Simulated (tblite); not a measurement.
## Run report: C3H9Ge (charge +1), frequency calculation

The run: frequency calculation of C3H9Ge, charge +1, SMILES [CH3][Ge+]([CH3])[CH3]. Method and program: GFN2-xTB harmonic vibrations, gas phase (tblite 0.8.0).

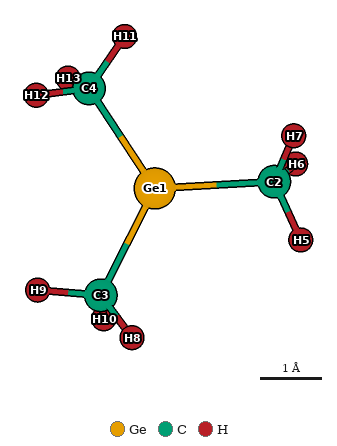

The structure as given in the input (ball-and-stick view, seen at a tilt; atoms are numbered from 1 in the order of the input). Sticks mark near contacts.

The input:
```
{"job": {"kind": "ir", "xc": "GFN2-xTB", "basis": "xTB"}, "charge": 1, "multiplicity": 1}
Ge    -1.456675    -0.077782     0.099195
C     -1.499125    -1.405443    -1.371368
C     -1.306631    -0.684878     1.979118
C     -1.626948     1.855079    -0.301996
H     -1.154956    -2.379183    -1.022245
H     -2.524093    -1.499468    -1.734690
H     -0.874016    -1.066324    -2.198530
H     -0.598019    -1.510791     2.051797
H     -0.988832     0.133715     2.625110
H     -2.282286    -1.041051     2.314681
H     -1.410898     2.054369    -1.351749
H     -0.948706     2.428489     0.331123
H     -2.648066     2.173295    -0.084264
```

The first line tells a small driver script what to run in tblite; the rest is the geometry in Å.

Machine: 1 CPU thread, shared host.

Launched with:
```bash
OMP_NUM_THREADS=1 python <driver script> task.json out
```

What the program printed:
```
mode    cm-1     km/mol
  1     -44.1      0.23
  2     -29.7      0.06
  3     -13.5      0.10
  4     138.2      0.88
  5     143.0      1.84
  6     143.9      1.89
  7     493.4      0.54
  8     579.7     37.52
  9     579.9     37.94
 10     675.9      2.45
 11     677.0      2.31
 12     702.6      0.05
 13     761.7    124.18
 14     798.6    120.01
 15     798.8    118.43
 16    1257.9     21.39
 17    1258.2     20.88
 18    1274.3      1.17
 19    1367.7      2.71
 20    1367.9      3.25
 21    1369.0     11.13
 22    1377.0     15.96
 23    1377.6     16.11
 24    1379.2     20.33
 25    2967.4     11.63
 26    2967.6     11.23
 27    2971.7      3.52
 28    2973.1      6.59
 29    2974.1      7.24
 30    2978.8      1.64
 31    2986.6      0.09
 32    2988.8      1.13
 33    2989.2      0.94
ZPE 271.589  H(298)-E 296.938  G(298)-E 183.886 kJ/mol  S 379.18 J/(mol K)
```

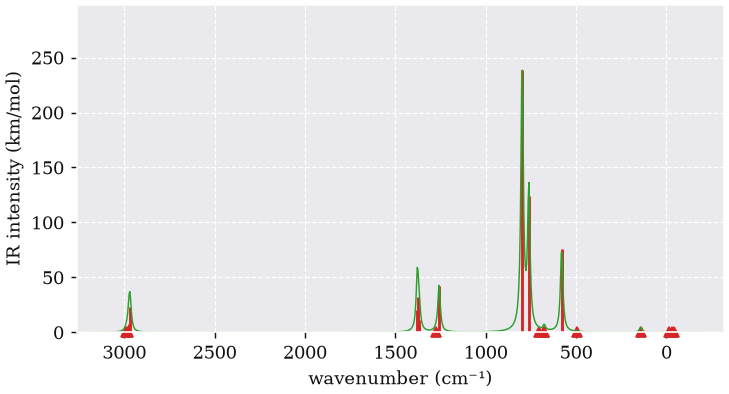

Harmonic infrared spectrum, unscaled: sticks (degenerate modes added up, dark ones marked on the axis) with a Lorentzian envelope of 16 cm⁻¹ full width, scaled to the tallest stick; imaginary modes are drawn at negative wavenumbers. 33 modes from 44i to 2989 cm⁻¹, 3 imaginary beyond 8i (44i, 30i, 14i cm⁻¹): not a minimum. The strongest line is at 799 cm⁻¹ (238 km/mol).

Summary:

- outcome: converged
- total energy: −339.7496 eV
- zero-point energy: 64.9110 kcal/mol
- wall time: 0.54 s
- peak memory: 0.73 GiB

Hardware used: one thread of Arm Neoverse N1. The machine was shared with other jobs.
